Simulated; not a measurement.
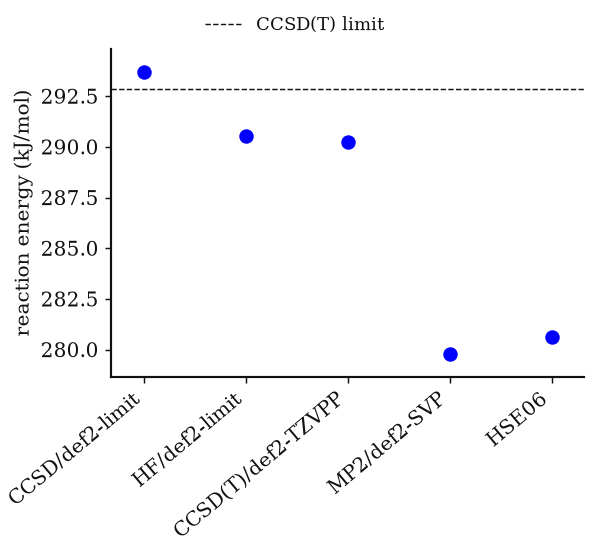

Electronic reaction energy of CH₃F₃Si (C[Si](F)(F)F) → CH₃F₃Si (FC[SiH](F)F) (SMILES in brackets) at several levels (functionals in def2-TZVPP unless a basis is named), isolated molecules at PBE0-D4 triple-zeta geometries, minima by their frequencies, no zero-point or thermal terms. The line is frozen-core CCSD(T) at the basis limit (MP2 extrapolated from triple and quadruple zeta, plus CCSD(T) less MP2 in a smaller set). The distance of CCSD(T)/def2-TZVPP and MP2/def2-SVP to the limit includes basis error.

> Which level comes closest to the line (CCSD(T) limit), and which misses most?

Closest CCSD/def2-limit (293.7 kJ/mol), against 292.9 kJ/mol; farthest MP2/def2-SVP (279.8 kJ/mol).

> What do zero-point energy and temperature add?

Zero-point change −4.0 kJ/mol; at 298.15 K and 1 bar the CCSD(T) limit plus thermal terms gives an enthalpy of reaction of 288.7 and a free energy of 284.3 kJ/mol (harmonic PBE0-D4 modes, ideal gas).

Note: one conformer of each flexible molecule.
